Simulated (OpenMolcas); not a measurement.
**Run report: Si₂F₆, excited-state calculation (part 1 of 3)**

- system: Si₂F₆, SMILES F[Si](F)(F)[Si](F)(F)F
- method: CASPT2/ANO-RCC-VDZP, DKH2 (OpenMolcas 26.06)

The geometry comes from this level: GFN2-xTB.

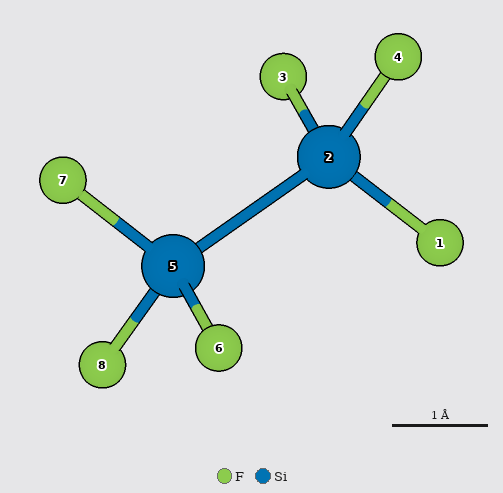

**Figure 1.** The structure as given in the input (ball-and-stick view, seen at a tilt; atoms are numbered from 1 in the order of the input).

## The input
```
* F6Si2 CASPT2

&GATEWAY
 Coord=geom.xyz
 Basis=ANO-RCC-VDZP
 Group=NoSym
 RICD

&SEWARD

&RASSCF
 FileOrb=$CurrDir/step2.RasOrb
 Spin=1
 Nactel=2 0 0
 Inactive=40
 Ras2=2
 CIRoot=3 3 1
 OrbListing=Nothing

&CASPT2
 Multistate=all
 Imaginary=0.2

&RASSI
 NrOfJobIphs=1 all
 IphNames
 JOBMIX
 EJob
```

## File geom.xyz
```
8

F      0.415410    -1.859760     1.261840
Si     0.761450    -0.818010     0.121260
F      0.973730    -1.707800    -1.170260
F      2.213500    -0.306000     0.487150
Si    -0.760590     0.816990    -0.122720
F     -0.990170     1.694450     1.174530
F     -0.404770     1.874880    -1.245030
F     -2.208560     0.305260    -0.506780
```

Hardware: 1 thread of Arm Neoverse V1, 24 GiB of memory available, shared host.

Launch command:
```bash
export MOLCAS_MEM=1860
pymolcas step3.input > step3.log
```

## What the program printed
```
--- Start Module: gateway ---

                                              &GATEWAY

                       available to each process: 1.9 GB of memory, 1 thread

++    Symmetry information:
      ---------------------

                    Character Table for C1

                             E
                    a        1  x, y, xy, Rz, z, xz, Ry, yz, Rx, I
--

++    Basis set information:
      ----------------------

      Basis set label: F.ANO-RCC...3S2P1D.

      Electronic valence basis set:
      ------------------
      Associated Effective Charge   9.000000 au
      Associated Actual Charge      9.000000 au
      Nuclear Model: Point charge

      Shell  nPrim  nBasis  Cartesian Spherical Contaminant
         s      14       3        X
         p       9       2        X
         d       4       1                 X

      Basis set label: SI.ANO-RCC...4S3P1D.

      Electronic valence basis set:
      ------------------
      Associated Effective Charge  14.000000 au
      Associated Actual Charge     14.000000 au
      Nuclear Model: Point charge

      Shell  nPrim  nBasis  Cartesian Spherical Contaminant
         s      17       4        X
         p      12       3        X
         d       5       1                 X

      Basis set label: F.ANO-RCC...3S2P1D.

      Electronic valence basis set:
      ------------------
      Associated Effective Charge   9.000000 au
      Associated Actual Charge      9.000000 au
      Nuclear Model: Point charge

      Shell  nPrim  nBasis  Cartesian Spherical Contaminant
         s      14       3        X
         p       9       2        X
         d       4       1                 X

      Basis set label: SI.ANO-RCC...4S3P1D.

      Electronic valence basis set:
      ------------------
      Associated Effective Charge  14.000000 au
      Associated Actual Charge     14.000000 au
      Nuclear Model: Point charge

      Shell  nPrim  nBasis  Cartesian Spherical Contaminant
         s      17       4        X
         p      12       3        X
         d       5       1                 X

      Basis set label: F.ANO-RCC...3S2P1D.

      Electronic valence basis set:
      ------------------
      Associated Effective Charge   9.000000 au
      Associated Actual Charge      9.000000 au
      Nuclear Model: Point charge

      Shell  nPrim  nBasis  Cartesian Spherical Contaminant
         s      14       3        X
         p       9       2        X
         d       4       1                 X
--

++    Molecular structure info:
      -------------------------

                    ************************************************
                    **** Cartesian Coordinates / bohr, angstrom ****
                    ************************************************

     Center  Label                x              y              z                     x              y              z
        1      F1               0.785011      -3.514437       2.384532              0.415410      -1.859760       1.261840
        2      SI2              1.438932      -1.545815       0.229148              0.761450      -0.818010       0.121260
        3      F3               1.840083      -3.227274      -2.211471              0.973730      -1.707800      -1.170260
        4      F4               4.182909      -0.578256       0.920580              2.213500      -0.306000       0.487150
        5      SI5             -1.437307       1.543887      -0.231907             -0.760590       0.816990      -0.122720
        6      F6              -1.871150       3.202046       2.219540             -0.990170       1.694450       1.174530
        7      F7              -0.764904       3.543010      -2.352766             -0.404770       1.874880      -1.245030
        8      F8              -4.173574       0.576858      -0.957675             -2.208560       0.305260      -0.506780

                    ***************************************
                    *    InterNuclear Distances / bohr    *
                    ***************************************

               1 F1            2 SI2           3 F3            4 F4            5 SI5           6 F6
    1 F1       0.000000
    2 SI2      2.991449        0.000000
    3 F3       4.724286        2.990794        0.000000
    4 F4       4.723349        2.990595        4.723968        0.000000
    5 SI5      6.113190        4.246361        6.117511        6.117070        0.000000
    6 F6       7.224511        6.120498        8.645419        7.254627        2.991205        0.000000
    7 F7       8.640126        6.117132        7.255527        7.223606        2.991096        4.716568
    8 F8       7.245454        6.116740        7.225475        8.642507        2.991495        4.720960

               7 F7            8 F8
    7 F7       0.000000
    8 F8       4.728991        0.000000

                    *******************************************
                    *    InterNuclear Distances / angstrom    *
                    *******************************************

               1 F1            2 SI2           3 F3            4 F4            5 SI5           6 F6
    1 F1       0.000000
    2 SI2      1.583006        0.000000
    3 F3       2.499985        1.582660        0.000000
    4 F4       2.499488        1.582555        2.499816        0.000000
    5 SI5      3.234961        2.247077        3.237247        3.237014        0.000000
    6 F6       3.823047        3.238828        4.574959        3.838983        1.582877        0.000000
    7 F7       4.572158        3.237047        3.839459        3.822568        1.582820        2.495900
    8 F8       3.834129        3.236839        3.823557        4.573418        1.583031        2.498225

               7 F7            8 F8
    7 F7       0.000000
    8 F8       2.502474        0.000000

                    **************************************
                    *    Valence Bond Angles / degree    *
                    **************************************
                          Atom centers                 Phi
                      1 F1       2 SI2      3 F3       104.32
                      1 F1       2 SI2      4 F4       104.29
                      3 F3       2 SI2      4 F4       104.33
                      6 F6       5 SI5      7 F7       104.08
                      6 F6       5 SI5      8 F8       104.20
                      7 F7       5 SI5      8 F8       104.46
--

            Nuclear Potential Energy            620.65666779 au

--- Stop Module: gateway /rc=_RC_ALL_IS_WELL_ ---
--- Module gateway spent 1 second ---

--- Start Module: seward ---

                                              &SEWARD

                       available to each process: 1.9 GB of memory, 1 thread

               SEWARD will generate:
                  Multipole Moment integrals up to order  2
                  Kinetic Energy integrals
                  Nuclear Attraction integrals (point charge)
                  One-Electron Hamiltonian integrals
                  Velocity integrals
                  Relativistic Douglas-Kroll-Hess integrals:
                    - Parametrization         : EXP
                    - DKH order of Hamiltonian: 2
                    - DKH order of Properties : 0
                         - multipole moment operators
                         - electric potential operators
                         - contact operators
                  Orbital angular momentum around (  0.0001  -0.0001  -0.0001 )
                  Velocity quadrupole around (  0.0001  -0.0001  -0.0001 )
                  Atomic mean-field integrals
                  RI decomposed two-electron repulsion integrals stored Cholesky style
                   - acCD auxiliary basis
                   - CD Threshold:   1.00E-04

                   Integrals are discarded if absolute value <: 1.00E-14
                   Integral cutoff threshold is set to       <: 1.00E-16

            Nuclear Potential Energy            620.65666779 au

      Basis set specifications :
      Symmetry species         a
      Basis functions          120

--- Stop Module: seward /rc=_RC_ALL_IS_WELL_ ---
--- Module seward spent 5 seconds ---

--- Start Module: rasscf ---

                                              &RASSCF

                       available to each process: 1.9 GB of memory, 1 thread

      Header of the ONEINT file:
      --------------------------

      OrdInt status: non-squared

      Cartesian coordinates in angstrom:
      -----------------------------------------------------
      No.  Label        X            Y            Z
      -----------------------------------------------------
       1   F1         0.41541000  -1.85976000   1.26184000
       2   SI2        0.76145000  -0.81801000   0.12126000
       3   F3         0.97373000  -1.70780000  -1.17026000
       4   F4         2.21350000  -0.30600000   0.48715000
       5   SI5       -0.76059000   0.81699000  -0.12272000
       6   F6        -0.99017000   1.69445000   1.17453000
       7   F7        -0.40477000   1.87488000  -1.24503000
       8   F8        -2.20856000   0.30526000  -0.50678000
      -----------------------------------------------------
      Nuclear repulsion energy =  620.65666779

++    Wave function specifications:
      -----------------------------

      Number of closed shell electrons          80
      Number of electrons in active shells       2
      Max number of holes in RAS1 space          0
      Max nr of electrons in RAS3 space          0
      Number of inactive orbitals               40
      Number of active orbitals                  2
      Number of secondary orbitals              78
      Spin quantum number                      0.0
      State symmetry                             1
--

++    Orbital specifications:
      -----------------------

      Symmetry species                           1
                                                 a
      Frozen orbitals                            0
      Inactive orbitals                         40
      Active orbitals                            2
      RAS1 orbitals                              0
      RAS2 orbitals                              2
      RAS3 orbitals                              0
      Secondary orbitals                        78
      Deleted orbitals                           0
      Number of basis functions                120
--

++    CI expansion specifications:
      ----------------------------

      Number of CSFs                             3
      Number of spin combinations                3
      Number of determinants                     4
      Number of root(s) required                 3
      Root chosen for geometry opt.              3
      CI roots used                              1     2     3
      weights                                0.333 0.333 0.333
      highest root included in the CI            3
      max. size of the explicit Hamiltonian      3
--

++    Optimization specifications:
      ----------------------------

      RASSCF algorithm: LK RI/DF
      Maximum number of macro iterations       200
      Maximum number of SX iterations          100
      Threshold for RASSCF energy            1.000E-08
      Threshold for max MO rotation          1.000E-01
      Threshold for max BLB element          1.000E-04
      Level shift parameter                  5.000E-01
      Make Quasi-Newton update
--

      The MO-coefficients are taken from the file:
      step2.RasOrb
      Title: RASSCF average (pseudo-natural) orbitals

      Total molecular charge    0.00

      ************************************************************************************************************************
      *                                            Wave function control section                                             *
      ************************************************************************************************************************

                                         RASSCF iterations: Energy and convergence statistics
                                         ----------------------------------------------------

          iter iter root      energy       change     param      element    value   shift minimum  type update hh:mm:ss
 Nr of preliminary CI iterations:   1
      Total energies have been shifted. Add                -1000.00 au
        1   1    4    0  -176.47649821    0.00E+00   4.59E-05   24  44 1 -3.06E-05   0.22   0.00    SX    NO    0:00:01
        2   1    4    0  -176.47649822   -1.17E-08*  4.62E-05   41  43 1  2.72E-05   0.22   0.00    SX    NO    0:00:00
        3   1    4    0  -176.47649822   -5.80E-09  -4.59E-05   41  43 1  2.70E-05   0.22   0.00    SX    NO    0:00:00
        4   1    4    0  -176.47649823   -4.65E-09   4.59E-05   41  43 1  2.70E-05   0.22   0.00    SX    NO    0:00:00
      Convergence after  4 iterations
        5   1    4    0  -176.47649823   -4.17E-09   4.59E-05   41  43 1  2.69E-05   0.22   0.00    SX    NO    0:00:00

      ************************************************************************************************************************
                                                      Wave function printout:
                       occupation of active orbitals, and spin coupling of open shells (u,d: Spin up or down)
      ************************************************************************************************************************

      Note: transformation to natural orbitals
      has been made, which may change the order of the CSFs.

      printout of CI-coefficients larger than  0.05 for root  1
      energy=   -1176.846064
      conf/sym  11     Coeff  Weight
             1  20   0.62494 0.39056
             2  ud   0.71641 0.51325
             3  02   0.31016 0.09620

      printout of CI-coefficients larger than  0.05 for root  2
      energy=   -1176.467779
      conf/sym  11     Coeff  Weight
             1  20  -0.67517 0.45586
             2  ud   0.29655 0.08794
             3  02   0.67543 0.45620

      printout of CI-coefficients larger than  0.05 for root  3
      energy=   -1176.115652
      conf/sym  11     Coeff  Weight
             1  20   0.39190 0.15359
             2  ud  -0.63151 0.39881
             3  02   0.66903 0.44760

      Natural orbitals and occupation numbers for root  1
      sym 1:   1.992083   0.007917

      Natural orbitals and occupation numbers for root  2
      sym 1:   0.999641   1.000359

      Natural orbitals and occupation numbers for root  3
      sym 1:   0.007917   1.992083

      ************************************************************************************************************************
      *                                                    Final results                                                     *
      ************************************************************************************************************************

++    Final optimization conditions:
      ------------------------------

      Average CI energy                           -1176.47649823
      RASSCF energy for state  3                  -1176.11565177
      Super-CI energy                                -0.00000000
      RASSCF energy change                           -0.00000000
      Max change in MO coefficients               2.352E-05
      Max non-diagonal density matrix element     4.589E-05
      Maximum BLB matrix element                  2.691E-05
      (orbital pair  41,  43 in symmetry   1)
      Norm of electronic gradient            9.897E-02
--

      Final state energy(ies):
      ------------------------

::    RASSCF root number  1 Total energy:  -1176.84606409
::    RASSCF root number  2 Total energy:  -1176.46777884
::    RASSCF root number  3 Total energy:  -1176.11565177
      Von Neumann Entropy (Root   1) =  0.03729
```

Timing: the OpenMolcas run behind this (8 atoms in its input) took 26 s of wall time on one thread of Arm Neoverse V1. The machine was shared with other jobs.
